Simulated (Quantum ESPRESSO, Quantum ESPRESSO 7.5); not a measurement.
## 1T-ZrS2, 2 layers, AA stacking, stepped through biaxial strain

Wanted: a table for 1T-ZrS2, 2 layers, AA stacking against biaxial strain, and what can be fitted to it.

Method: plane-wave DFT, PBE, GBRV ultrasoft pseudopotentials (geometry by pw.x at PBE-D3(BJ), GBRV ultrasoft), in Quantum ESPRESSO 7.5.

## (1) Set-up

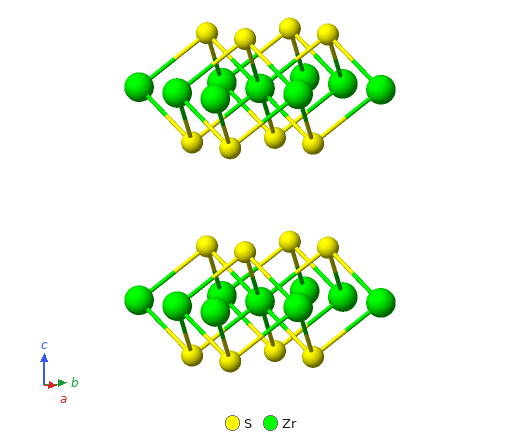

The starting structure, seen from the side, with the c axis up (sulfur yellow, zirconium green). 2×2×1 cells are drawn. Some periodic images of atoms are drawn too.

The cell holds 6 atoms: 4 S and 2 Zr. Cell: a = 3.680 Å, b = 3.680 Å, c = 24.502 Å, α = 90.0°, β = 90.0°, γ = 120.0°. It derives from ZrS2. Vacuum lies along c.

Set-up: Cell and atoms are first relaxed with a D3(BJ) correction; each strained cell is then held and the atoms relax in it. A periodic run with 15 Å of vacuum in the starting cell gives the vacuum levels, and bands follow along a path.

Members -2, -1, 0, 1 and 2 took the same steps and show in the table alone.

## (2) Variable-cell relaxation of the reference

What the set-up leaves free in this member is relaxed.

Contents of ref.relax.in:

```
&control
  prefix = 'ref.relax'
  outdir = './out'
  pseudo_dir = './pseudo'
  nstep = 80
  forc_conv_thr = 0.0004
  calculation = 'vc-relax'
  etot_conv_thr = 1e-06
/
&system
  ibrav = 0
  nat = 6
  ntyp = 2
  ecutwfc = 50
  ecutrho = 250
  vdw_corr = 'grimme-d3'
  dftd3_version = 4
  occupations = 'smearing'
  smearing = 'fd'
  degauss = 0.004
/
&electrons
  conv_thr = 1e-09
  mixing_beta = 0.4
  electron_maxstep = 120
  mixing_mode = 'plain'
/
&ions
/
&cell
  cell_dofree = '2Dxy'
  press_conv_thr = 0.3
/
ATOMIC_SPECIES
  S   32.0600  s_pbe_v1.4.uspp.F.UPF
  Zr  91.2240  zr_pbe_v1.uspp.F.UPF
CELL_PARAMETERS angstrom
  3.68000000000000 0.00000000000000 0.00000000000000
  -1.84000000000000 3.18697348592673 0.00000000000000
  0.00000000000000 0.00000000000000 24.50160826033059
ATOMIC_POSITIONS crystal
  S   0.666666666700 0.333333333300 0.306102355417
  Zr  0.000000000000 0.000000000000 0.370400259797
  S   0.333333333300 0.666666666700 0.434698164178
  S   0.666666666700 0.333333333300 0.565301835822
  Zr  0.000000000000 0.000000000000 0.629599740203
  S   0.333333333300 0.666666666700 0.693897644583
K_POINTS automatic
  12 12 1 0 0 0
```

Command:

```bash
> OMP_NUM_THREADS=1 mpirun -n 4 pw.x -nk 4 -in ref.relax.in > ref.relax.out
```

The program printed:

```text
Program PWSCF v.7.5 starts
[citation notice left out]

     Parallel version (MPI & OpenMP), running on       4 processor cores
     Number of MPI processes:                 4
     Threads/MPI process:                     1

     MPI processes distributed on     1 nodes
[...]
Current dimensions of program PWSCF are:
     Max number of different atomic species (ntypx) = 10
     Max number of k-points (npk) =  40000
     Max angular momentum in pseudopotentials (lmaxx) =  4
     Message from routine setup:
     using ibrav=0 with symmetry is DISCOURAGED, use correct ibrav instead

     K-points division:     npool     =       4
     Subspace diagonalization in iterative solution of the eigenvalue problem:
     a serial algorithm will be used

     G-vector sticks info
     --------------------
     sticks:   dense  smooth     PW     G-vecs:    dense   smooth      PW
     Sum         847     673    199               129671    92753   14891

     Using Slab Decomposition

     bravais-lattice index     =            0
     lattice parameter (alat)  =       6.9542  a.u.
     unit-cell volume          =    1939.1770 (a.u.)^3
     number of atoms/cell      =            6
     number of atomic types    =            2
     number of electrons       =        48.00
     number of Kohn-Sham states=           29
     kinetic-energy cutoff     =      50.0000  Ry
     charge density cutoff     =     250.0000  Ry
     scf convergence threshold =      1.0E-09
     mixing beta               =       0.4000
     number of iterations used =            8  plain     mixing
     energy convergence thresh.=      1.0E-06
     force convergence thresh. =      4.0E-04
     press convergence thresh. =      3.0E-01
     Exchange-correlation= SLA  PW   PBE  PBE
                           (   1   4   3   4   0   0   0)
     nstep                     =           80

     celldm(1)=   6.954192  celldm(2)=   0.000000  celldm(3)=   0.000000
     celldm(4)=   0.000000  celldm(5)=   0.000000  celldm(6)=   0.000000

     crystal axes: (cart. coord. in units of alat)
               a(1) = (   1.000000   0.000000   0.000000 )
               a(2) = (  -0.500000   0.866025   0.000000 )
               a(3) = (   0.000000   0.000000   6.658046 )

     reciprocal axes: (cart. coord. in units 2 pi/alat)
               b(1) = (  1.000000  0.577350 -0.000000 )
               b(2) = (  0.000000  1.154701  0.000000 )
               b(3) = (  0.000000 -0.000000  0.150194 )

     PseudoPot. # 1 for S  read from file:
     ./pseudo/s_pbe_v1.4.uspp.F.UPF
     Pseudo is Ultrasoft + core correction, Zval =  6.0
     Generated by new atomic code, or converted to UPF format
     Using radial grid of  907 points,  6 beta functions with:
                l(1) =   0
                l(2) =   0
                l(3) =   1
                l(4) =   1
                l(5) =   2
                l(6) =   2
     Q(r) pseudized with  8 coefficients,  rinner =    1.300   1.300   1.300
                                                       1.300   1.300

     PseudoPot. # 2 for Zr read from file:
     ./pseudo/zr_pbe_v1.uspp.F.UPF
     Pseudo is Ultrasoft + core correction, Zval = 12.0
     Generated by new atomic code, or converted to UPF format
     Using radial grid of  887 points,  6 beta functions with:
                l(1) =   0
                l(2) =   0
                l(3) =   1
                l(4) =   1
                l(5) =   2
                l(6) =   2
     Q(r) pseudized with  6 coefficients,  rinner =    1.200   1.200   1.200
                                                       1.200   1.200

     atomic species   valence    mass     pseudopotential
     S                 6.00    32.06000     S ( 1.00)
     Zr               12.00    91.22400     Zr( 1.00)

     12 Sym. Ops., with inversion, found

   Cartesian axes

     site n.     atom                  positions (alat units)
         1        S      tau(   1) = (   0.5000000   0.2886751   2.0380435  )
         2        Zr     tau(   2) = (   0.0000000   0.0000000   2.4661419  )
         3        S      tau(   3) = (  -0.0000000   0.5773503   2.8942403  )
         4        S      tau(   4) = (   0.5000000   0.2886751   3.7638055  )
         5        Zr     tau(   5) = (   0.0000000   0.0000000   4.1919039  )
         6        S      tau(   6) = (  -0.0000000   0.5773503   4.6200022  )

     --------------------------------------------
     DFT-D3 Dispersion Correction (3-body terms):
     --------------------------------------------
       Reference C6 values for interpolation:

         atom   Coordination number   C6
         S          0.000           268.01
         S          0.995           261.99
         S          1.990           251.62
         Zr         0.000          3645.44
         Zr         1.935          1137.36
         Zr         3.911           917.38

       Values used:

         atom   Coordination number  R0_AB[au]  C6      C8
         S          3.068            3.128    251.62  12327.26
         Zr         9.080            3.836    917.38 152111.45
         S          3.106            3.128    251.62  12327.26
         S          3.106            3.128    251.62  12327.26
         Zr         9.080            3.836    917.38 152111.45
         S          3.068            3.128    251.62  12327.26

         Molecular C6 ( Ry / a.u.^6 ) =     15314.16

     number of k points=    19  Fermi-Dirac smearing, width (Ry)=  0.0040
                       cart. coord. in units 2pi/alat
        k(    1) = (   0.0000000   0.0000000   0.0000000), wk =   0.0138889
        k(    2) = (   0.0000000   0.0962250   0.0000000), wk =   0.0833333
        k(    3) = (   0.0000000   0.1924501   0.0000000), wk =   0.0833333
        k(    4) = (   0.0000000   0.2886751   0.0000000), wk =   0.0833333
        k(    5) = (   0.0000000   0.3849002   0.0000000), wk =   0.0833333
        k(    6) = (   0.0000000   0.4811252   0.0000000), wk =   0.0833333
        k(    7) = (   0.0000000  -0.5773503   0.0000000), wk =   0.0416667
        k(    8) = (   0.0833333   0.1443376   0.0000000), wk =   0.0833333
        k(    9) = (   0.0833333   0.2405626   0.0000000), wk =   0.1666667
        k(   10) = (   0.0833333   0.3367877   0.0000000), wk =   0.1666667
[...]
k(   19) = (   0.3333333   0.5773503   0.0000000), wk =   0.0277778

     Dense  grid:   129671 G-vectors     FFT dimensions: (  36,  36, 240)

     Smooth grid:    92753 G-vectors     FFT dimensions: (  32,  32, 216)

     Estimated max dynamical RAM per process >     234.01 MB

[...]
per-process dynamical memory:   134.2 Mb

     Self-consistent Calculation

     iteration #  1     ecut=    50.00 Ry     beta= 0.40
     Davidson diagonalization with overlap
     ethr =  1.00E-06,  avg # of iterations =  8.3

     negative rho (up, down):  1.253E-01 0.000E+00

     total cpu time spent up to now is      118.2 secs

     total energy              =    -295.50194383 Ry
     estimated scf accuracy    <       0.00290359 Ry

[...]
iteration # 13     ecut=    50.00 Ry     beta= 0.40
[...]
negative rho (up, down):  1.254E-01 0.000E+00

[...]
End of self-consistent calculation

[...]
the Fermi energy is     0.5679 ev

!    total energy              =    -295.50306552 Ry
     estimated scf accuracy    <          1.6E-10 Ry
     smearing contrib. (-TS)   =      -0.00000188 Ry
     internal energy E=F+TS    =    -295.50306364 Ry

     The total energy is F=E-TS. E is the sum of the following terms:
     one-electron contribution =   -1586.53725006 Ry
     hartree contribution      =     797.61311083 Ry
     xc contribution           =     -69.25227673 Ry
     ewald contribution        =     562.79408989 Ry
     DFT-D3 Dispersion         =      -0.12073757 Ry

     convergence has been achieved in  13 iterations

     negative rho (up, down):  1.254E-01 0.000E+00

     Forces acting on atoms (cartesian axes, Ry/au):

     atom    1 type  1   force =     0.00000000    0.00000000    0.02477156
     atom    2 type  2   force =    -0.00000000   -0.00000000    0.00154009
     atom    3 type  1   force =     0.00000000   -0.00000000   -0.02190830
     atom    4 type  1   force =     0.00000000    0.00000000    0.02190830
     atom    5 type  2   force =     0.00000000   -0.00000000   -0.00154009
     atom    6 type  1   force =     0.00000000    0.00000000   -0.02477156

     Total force =     0.046818     Total SCF correction =     0.000043

     Computing stress (Cartesian axis) and pressure

     negative rho (up, down):  1.254E-01 0.000E+00
          total   stress  (Ry/bohr**3)                   (kbar)     P=      -15.65
  -0.00007495   0.00000000  -0.00000000          -11.03        0.00       -0.00
   0.00000000  -0.00007495  -0.00000000            0.00      -11.03       -0.00
   0.00000000   0.00000000  -0.00016932            0.00        0.00      -24.91

     Energy error            =      9.3E-03 Ry
     Gradient error          =      2.5E-02 Ry/Bohr
     Cell gradient error     =      1.1E+01 kbar

     number of scf cycles    =   3
     number of bfgs steps    =   2

     enthalpy           old  =    -295.4937357753 Ry
     enthalpy           new  =    -295.5030655200 Ry

     CASE: enthalpy          _new < enthalpy          _old

     new trust radius        =       0.0847685181 bohr
     new conv_thr            =       0.0000000006 Ry

     new unit-cell volume =   1872.86076 a.u.^3 (   277.52933 Ang^3 )
     density =      1.85894 g/cm^3

CELL_PARAMETERS (angstrom)
   3.616528009   0.000000000   0.000000000
  -1.808264005   3.132005130   0.000000000
   0.000000000   0.000000000  24.501608260

ATOMIC_POSITIONS (crystal)
S                0.6666666667        0.3333333333        0.3103427920
Zr               0.0000000000       -0.0000000000        0.3705827526
S                0.3333333333        0.6666666667        0.4307795492
S                0.6666666667        0.3333333333        0.5692204508
Zr              -0.0000000000        0.0000000000        0.6294172474
S                0.3333333333        0.6666666667        0.6896572080

[...]
NEW-OLD atomic charge density approx. for the potential
     New effective cutoffs (rho, wfc):  258.74   51.76

     Check: negative core charge=   -0.000001

     negative rho (up, down):  1.257E-01 0.000E+00

     total cpu time spent up to now is      165.8 secs

     per-process dynamical memory:   134.2 Mb

[...]
!    total energy              =    -295.50747494 Ry
[...]
Total force =     0.003716     Total SCF correction =     0.000080
[...]
number of bfgs steps    =   3
[...]
new trust radius        =       0.0101796905 bohr
[...]
!    total energy              =    -295.50759981 Ry
[...]
Total force =     0.005309     Total SCF correction =     0.000007
[...]
number of bfgs steps    =   4
[...]
new trust radius        =       0.0176010374 bohr
[...]
!    total energy              =    -295.50777661 Ry
[...]
Total force =     0.006997     Total SCF correction =     0.000003
[...]
number of bfgs steps    =   5
[...]
new trust radius        =       0.0193611412 bohr
[...]
!    total energy              =    -295.51038782 Ry
[...]
Total force =     0.018904     Total SCF correction =     0.000010
[...]
number of bfgs steps    =  16
[...]
new trust radius        =       0.1811845294 bohr
[...]
Self-consistent Calculation

     iteration #  1     ecut=    50.00 Ry     beta= 0.40
     Davidson diagonalization with overlap
     ethr =  1.00E-06,  avg # of iterations = 12.1

     negative rho (up, down):  1.252E-01 0.000E+00

     total cpu time spent up to now is      879.9 secs

     total energy              =    -295.50875277 Ry
     estimated scf accuracy    <       0.00760198 Ry

[...]
iteration # 12     ecut=    50.00 Ry     beta= 0.40
[...]
negative rho (up, down):  1.256E-01 0.000E+00

[...]
End of self-consistent calculation

          k = 0.0000 0.0000 0.0000 ( 11571 PWs)   bands (ev):

   -48.7164 -48.7164 -26.8000 -26.7995 -26.6340 -26.6340 -26.6340 -26.6340
   -12.5480 -12.3509 -11.3569 -11.0984  -4.1126  -3.4346  -2.6282  -2.6282
    -2.5986  -2.5986  -1.2222  -0.1999   0.0103   0.0103   0.1080   0.1080
     1.7606   1.7606   1.7867   1.7867   2.6649

          k = 0.0000 0.0973 0.0000 ( 11567 PWs)   bands (ev):

   -48.7150 -48.7150 -26.7957 -26.7952 -26.6540 -26.6539 -26.6383 -26.6383
   -12.4737 -12.2774 -11.3623 -11.1158  -4.0262  -3.3691  -2.8045  -2.7046
    -2.5871  -2.5511  -0.9776  -0.4935  -0.3652  -0.2052  -0.0924  -0.0906
     1.8275   1.8654   2.0148   2.0439   2.7494

          k = 0.0000 0.1947 0.0000 ( 11549 PWs)   bands (ev):

   -48.7110 -48.7110 -26.7840 -26.7835 -26.7078 -26.7077 -26.6498 -26.6498
   -12.2669 -12.0740 -11.3748 -11.1618  -3.8079  -3.2349  -3.0977  -2.7956
    -2.4873  -2.4346  -1.4228  -1.3187  -0.5860  -0.5709  -0.4579  -0.0466
     1.7727   1.8022   2.5246   2.5308   2.9898

          k = 0.0000 0.2920 0.0000 ( 11570 PWs)   bands (ev):

   -48.7057 -48.7057 -26.7830 -26.7829 -26.7651 -26.7647 -26.6655 -26.6655
   -11.9809 -11.7979 -11.3765 -11.2112  -3.6702  -3.2400  -3.0845  -2.7991
    -2.3973  -2.3217  -2.3211  -2.0486  -0.8735  -0.7340  -0.5550  -0.2048
     1.5746   1.6159   2.9602   3.0006   3.2754

          k = 0.0000 0.3893 0.0000 ( 11594 PWs)   bands (ev):

   -48.7003 -48.7003 -26.8526 -26.8525 -26.7504 -26.7501 -26.6811 -26.6811
   -11.7325 -11.5800 -11.3080 -11.1868  -3.8018  -3.5532  -3.2097  -2.8339
    -2.5473  -2.3849  -2.2864  -2.0097  -0.9859  -0.9785  -0.8315  -0.4850
     1.3660   1.4434   3.2703   3.3220   3.5434

          k = 0.0000 0.4866 0.0000 ( 11592 PWs)   bands (ev):

   -48.6964 -48.6964 -26.9039 -26.9038 -26.7385 -26.7382 -26.6925 -26.6925
   -11.6364 -11.5382 -11.1366 -11.0440  -4.1682  -4.0492  -3.1545  -2.7194
    -2.4272  -2.3158  -2.2387  -1.9938  -1.3431  -0.9819  -0.8094  -0.7350
     1.2269   1.3205   3.4797   3.5069   3.7794

[...]
k = 0.1686 0.3893 0.0000 ( 11572 PWs)   bands (e
[key lines of the parts left out:]
total energy              =    -295.51076456 Ry
the Fermi energy is     0.6149 ev
convergence has been achieved in  14 iterations
```

Run time: 20 min. Hardware: 4 MPI ranks of Arm Neoverse V1, shared host; peak memory 1.1 GiB; 79 min of CPU time.

The steps of the relaxation (22 of 23):

```tsv
step	energy less that of the first step (eV)	largest force (eV/Å)	volume (Å³)
1	0.0000	1.3660	287.36
2	-0.1765	1.0295	284.39
3	-0.3034	0.6369	281.36
4	-0.3634	0.0405	277.53
5	-0.3651	0.0879	278.18
6	-0.3675	0.1150	279.31
7	-0.3700	0.1080	280.56
8	-0.3720	0.0608	282.07
9	-0.3725	0.0448	282.26
10	-0.3731	0.0774	282.23
11	-0.3739	0.1029	282.14
13	-0.3774	0.1567	281.89
14	-0.3809	0.1868	281.73
15	-0.3862	0.2186	281.56
16	-0.3936	0.2516	281.36
17	-0.4031	0.2674	281.07
18	-0.4082	0.2118	280.87
19	-0.4122	0.1697	281.05
20	-0.4167	0.0325	281.51
21	-0.4169	0.0022	281.65
22	-0.4169	0.0007	281.67
23	-0.4169	0.0006	281.67
```

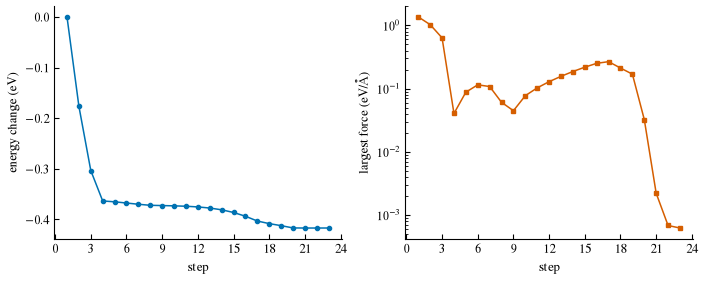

Energy and largest force along the relaxation.

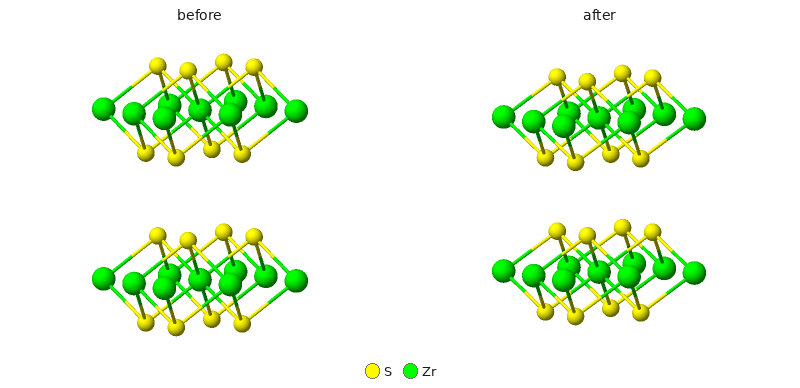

Before and after, at one scale.

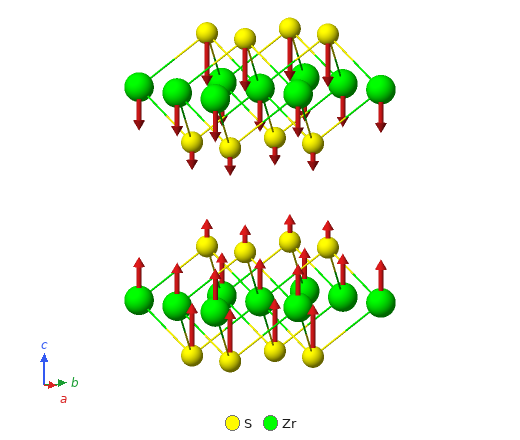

Displacements in the relaxation, exaggerated, measured against the changing cell; the longest in the cell stands for 0.41 Å. 2×2×1 cells are drawn. Some periodic images of atoms are drawn too.

```tsv
cell as run	before	after	change
a (Å)	3.680	3.643	-1.0 %
b (Å)	3.680	3.643	-1.0 %
```

The atoms that moved most (Å, along periodic axes as changes of fractional coordinates times the final cell, across vacuum about the mean position):

```tsv
atom	dx	dy	dz	length
S6	0.000	0.000	-0.409	0.409
S1	0.000	0.000	0.409	0.409
Zr2	0.000	0.000	0.294	0.294
Zr5	0.000	0.000	-0.294	0.294
S3	0.000	0.000	0.176	0.176
S4	0.000	0.000	-0.176	0.176
```

The relaxed structure:

```xyz
6
Lattice="3.6434 0.0000 0.0000 -1.8217 3.1553 0.0000 0.0000 0.0000 24.5016" Properties=species:S:1:pos:R:3
S     1.8217    1.0518    7.9093
Zr    0.0000    0.0000    9.3694
S     0.0000    2.1035   10.8266
S     1.8217    1.0518   13.6750
Zr    0.0000    0.0000   15.1322
S     0.0000    2.1035   16.5923
```

 The last row is no step: it is a fresh SCF in the final cell with a new plane-wave basis, +0 meV from the row before.

This step gave:

- free energy: -4020.6374 eV
- Fermi energy: 0.5923 eV

(Part 1 of 7 ends here.)

[Logs are printed without paths, hosts, clocks, repeated set-up lines and the standing remarks that a program may print on its own settings, such as how far it seeks lower states.]

[Hosts, paths, dates, database ids (printed as entryN), source tags and the programs' standing remarks are cut or masked in the printed files.]

[Maps of the electrostatic potential energy from the unnamed code leave out the sawtooth potential of an applied field or a dipole correction, so their vacuum need not be flat; planar profiles and work functions include it.]
